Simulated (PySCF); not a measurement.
# Run report: C₇H₁₀F₆, NMR shielding calculation

- system: C₇H₁₀F₆
- method: GIAO PBE0/pcSseg-1 NMR shielding, non-relativistic, gas phase (PySCF 2.14.0)

The geometry comes from this level: GFN2-xTB. Figures and captions count atoms from 1; the log counts them from 0 in places.

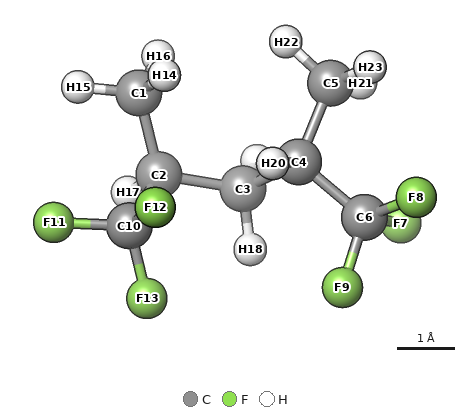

*The structure as given in the input (ball-and-stick view, seen at a tilt; atoms are numbered from 1 in the order of the input).*

Bond lengths as drawn: C–C 1.53 to 1.54 Å, C–F 1.34 Å and C–H 1.08 to 1.10 Å.

Summary

- outcome: converged
- total energy: −870.907457 hartree
- HOMO: −9.88 eV
- LUMO: 1.11 eV
- dipole moment: 3.53 D
- isotropic shielding, C: 49.3 to 172.3 ppm
- isotropic shielding, F: 254.9 to 271.3 ppm
- isotropic shielding, H: 29.1 to 30.8 ppm
- hardware: 1 CPU thread, shared host
- wall time: 87 s
- peak memory: 1.4 GiB

Input file
```
{"job": {"xc": "PBE0", "basis": "pcSseg-1", "kind": "nmr", "pop": false}, "charge": 0, "multiplicity": 1}
C     -1.556713     0.944290     1.207094
C     -1.477566     0.357265    -0.200331
C     -0.080706     0.403621    -0.838366
C      1.059296    -0.232401    -0.020723
C      1.826613     0.781110     0.828856
C      2.044206    -0.882814    -0.987798
F      2.562615    -0.000312    -1.858175
F      3.083174    -1.445559    -0.354547
F      1.481131    -1.851555    -1.723712
C     -2.048741    -1.058910    -0.185691
F     -3.348188    -1.052264     0.155707
F     -1.441100    -1.877572     0.686993
F     -1.976817    -1.654459    -1.383060
H     -0.980610     0.349224     1.910569
H     -2.590632     0.962636     1.544244
H     -1.179106     1.962604     1.202848
H     -2.149964     0.919795    -0.858954
H     -0.146773    -0.094719    -1.809012
H      0.168731     1.449205    -1.027625
H      0.686761    -1.043589     0.609798
H      2.267392     1.545703     0.192506
H      1.166875     1.260081     1.543708
H      2.625368     0.285601     1.375750
```

The first line tells a small driver script what to run in PySCF; the rest is the geometry in Å.

Launch command:
```bash
OMP_NUM_THREADS=1 python <driver script> task.json out
```

What the program printed
```
coarse grid: 20320 points
cycle   1  E = -870.5332738316  dE =  1.924e+00  |g| = 1.224e+00  |ddm| = 4.091e+00
cycle   2  E = -870.3025679287  dE =  2.307e-01  |g| = 1.779e+00  |ddm| = 1.460e+00
cycle   3  E = -870.7872224317  dE = -4.847e-01  |g| = 8.096e-02  |ddm| = 8.890e-01
cycle   4  E = -870.7881697339  dE = -9.473e-04  |g| = 4.886e-02  |ddm| = 9.773e-02
cycle   5  E = -870.7887008882  dE = -5.312e-04  |g| = 7.858e-03  |ddm| = 4.512e-02
cycle   6  E = -870.7887144578  dE = -1.357e-05  |g| = 1.547e-03  |ddm| = 1.024e-02
cycle   7  E = -870.7887148553  dE = -3.975e-07  |g| = 6.185e-04  |ddm| = 1.546e-03
final grid: 201800 points
cycle   8  E = -870.9074310402  dE = -1.247e-04  |g| = 1.063e-02  |ddm| = 4.950e-02
cycle   9  E = -870.9074183563  dE =  1.268e-05  |g| = 1.375e-02  |ddm| = 1.824e-02
cycle  10  E = -870.9074569019  dE = -3.855e-05  |g| = 1.237e-03  |ddm| = 9.806e-03
cycle  11  E = -870.9074571304  dE = -2.285e-07  |g| = 3.595e-04  |ddm| = 1.065e-03
cycle  12  E = -870.9074571506  dE = -2.015e-08  |g| = 9.942e-05  |ddm| = 2.665e-04
cycle  13  E = -870.9074571526  dE = -2.043e-09  |g| = 2.105e-05  |ddm| = 1.045e-04
cycle  14  E = -870.9074571527  dE = -8.140e-11  |g| = 5.272e-06  |ddm| = 1.999e-05
```

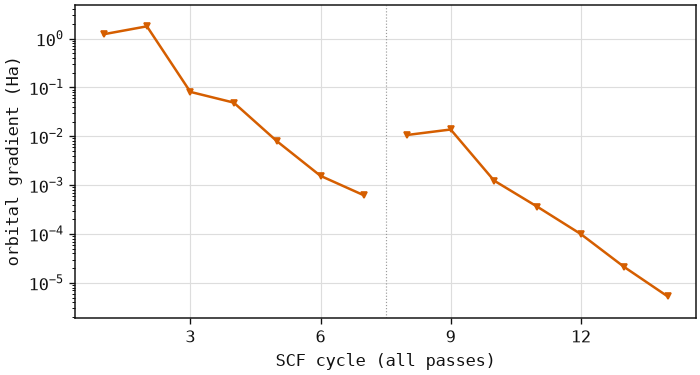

*Convergence of the self-consistent field: orbital gradient against the SCF cycle. The dotted line marks the change from a coarse to the final integration grid.*

The first 7 cycles use a coarse grid, the final grid takes over at cycle 8, and the field converges after 14 cycles in all.

```
converged SCF energy = -870.9074571527

GIAO shielding tensors (ppm)
atom      isotropic    diamagn.    paramagn.     s11        s22        s33       span
  0 C      172.345     248.313     -75.968    162.438    171.089    183.506     21.068
  1 C      145.457     250.310    -104.853    135.573    143.136    157.661     22.088
  2 C      154.784     249.783     -94.999    144.276    154.429    165.646     21.370
  3 C      149.062     249.130    -100.068    137.108    144.262    165.815     28.706
  4 C      168.751     247.247     -78.497    154.254    163.122    188.876     34.622
  5 C       49.342     247.745    -198.402     42.373     46.390     59.263     16.891
  6 F      271.342     474.722    -203.380    187.242    281.435    345.348    158.106
  7 F      262.452     471.382    -208.929    172.585    268.812    345.959    173.374
  8 F      261.248     475.609    -214.362    175.568    260.012    348.163    172.595
  9 C       49.853     245.077    -195.224     43.966     47.256     58.336     14.370
 10 F      254.931     470.621    -215.690    160.588    255.988    348.216    187.628
 11 F      265.722     477.370    -211.649    185.784    279.619    331.763    145.979
 12 F      260.073     475.174    -215.101    167.708    272.553    339.960    172.252
 13 H       30.417      31.382      -0.965     27.108     29.870     34.274      7.166
 14 H       30.114      28.653       1.461     24.532     28.447     37.363     12.831
 15 H       30.772      30.744       0.028     25.971     29.163     37.182     11.211
 16 H       29.311      31.244      -1.933     26.027     27.265     34.643      8.616
 17 H       29.126      33.265      -4.139     24.300     30.571     32.508      8.208
 18 H       30.496      33.516      -3.019     25.795     30.370     35.325      9.530
 19 H       29.115      33.420      -4.305     25.023     28.724     33.599      8.576
 20 H       30.648      30.317       0.330     26.783     28.854     36.306      9.524
 21 H       30.531      31.300      -0.769     24.583     31.276     35.733     11.150
 22 H       30.176      29.253       0.923     24.878     28.200     37.452     12.574
```

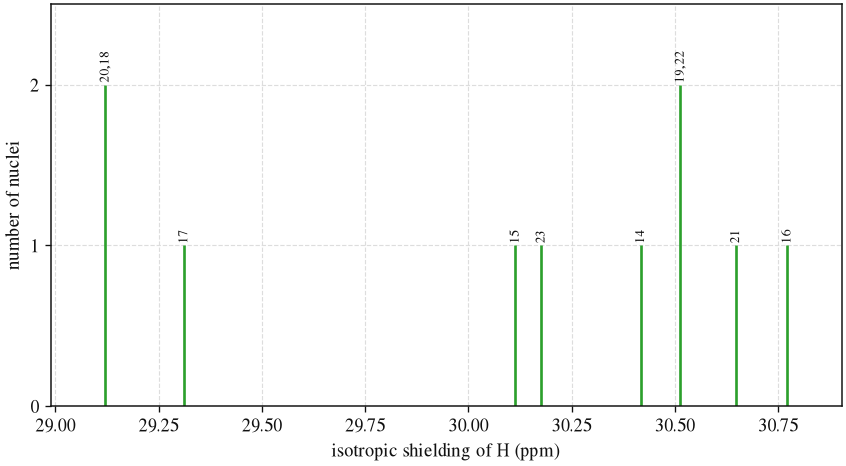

*Isotropic shieldings of the hydrogen nuclei in this fixed geometry, labelled by atom number; shielding grows to the right, so chemical shift grows to the left.*

The least shielded is H20 (29.1 ppm), the most shielded H16 (30.8 ppm).

Hardware used: one thread of Arm Neoverse V2. The machine was shared with other jobs.
